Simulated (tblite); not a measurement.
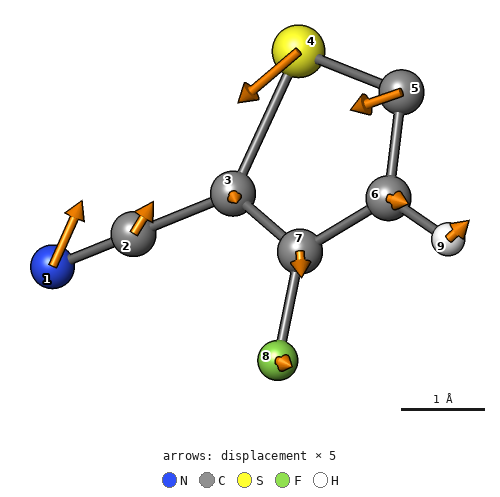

A relaxation of C5HFNS (multiplicity 2). The starting structure is drawn; orange arrows show the displacements, magnified 5 times. The two geometries are superimposed by the best rigid fit.

Style: ball-and-stick. Shown at a tilt.

The calculation used tblite, GFN2-xTB geometry optimisation, gas phase. 

Question: Describe the change and its energy.

Answer: The largest move after the best rigid fit is that of S4, 0.21 Å. Largest moves by element: S 0.21 Å, N 0.18 Å, C 0.15 Å, H 0.07 Å, F 0.05 Å. Some distances before and after: C3–S4 1.907 → 1.757 Å, C6–C7 1.351 → 1.419 Å, C2–C3 1.448 → 1.394 Å, C7–F8 1.384 → 1.331 Å. Among the angles between lasting bonds that change: C2–C3–S4 129.9° → 121.2°, C5–C6–C7 116.6° → 108.9°, S4–C3–C7 104.1° → 110.1°. After 26 geometry steps the energy has fallen by 0.687 eV.

Timing: the GFN2-xTB geometry optimisation behind this (9 atoms in its input) took 0.11 s (wall time) on one thread of Arm Neoverse V2, with a peak memory of 0.18 GiB. The host was shared with other jobs, which can slow a run.
